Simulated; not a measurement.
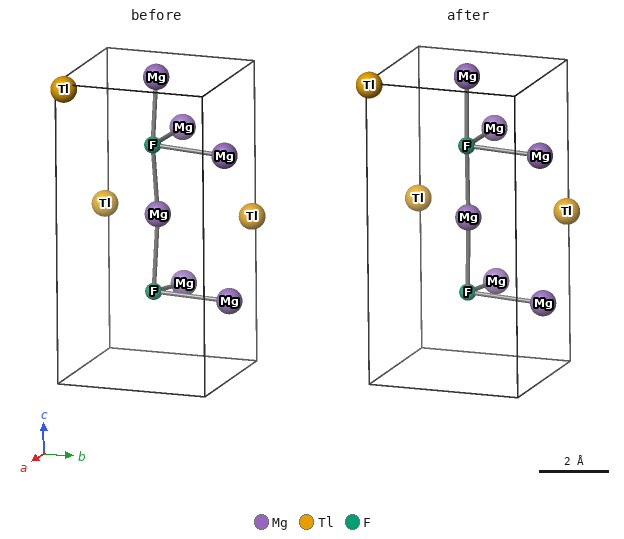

The structure of solid Mg₃TlF (a generated structure, set up in P1) (coarse preliminary run) before (left) and after (right) a relaxation, at one scale.

A ball-and-stick model of the cell of the calculation, reduced to other axes, seen slightly off an axis. Lengths and directions refer to the drawn axes.

All numbers below come from DFT PBE, scalar-relativistic, plane waves, PAW. (plane-wave cutoff 420 eV; k-point mesh 6 × 6 × 4; occupations gaussian; smearing width 0.2 eV; no spin polarisation; cell and atoms relaxed; force threshold 0.025 eV/Å; at most 60 steps)

Describe what moved and what it gained.

Answer. The run was cut off at its time limit before the relaxation converged, so the last structure is only a point on the way. A Tl atom moves most relative to the cell: 0.20 Å roughly along [1 −2 1]. Largest moves by element: Tl 0.20 Å, Mg 0.12 Å, F 0.08 Å. Cell: a 4.571 → 4.616 Å (+1.0 %), b 4.585 → 4.627 Å (+0.9 %), c 9.120 → 9.158 Å (+0.4 %), α 89.9° → 90.1°, γ 89.4° → 89.5°. Volume +2.3 %. Among the contacts that change: Mg–Tl 2.818 → 3.080 Å, F–Mg 2.147 → 2.211 Å, F–Mg 2.385 → 2.330 Å, F–Mg 2.014 → 2.068 Å. Among the angles between lasting bonds that change: Mg–F–Mg 166.9° → 172.2°, Mg–F–Mg 83.3° → 88.6°, Mg–F–Mg 96.7° → 91.6°. The space group stays P1 (No. 1). The energy falls by 52.4 meV per atom in 1 geometry step. Largest force component: 1.1 eV/Å at the start, 0.75 eV/Å at the end. Pressure: 3.07 GPa at the start and 0.82 GPa at the end. Cost: 4.9 min on 1 thread of Arm Neoverse V1, on a shared host, peak memory 0.79 GiB.
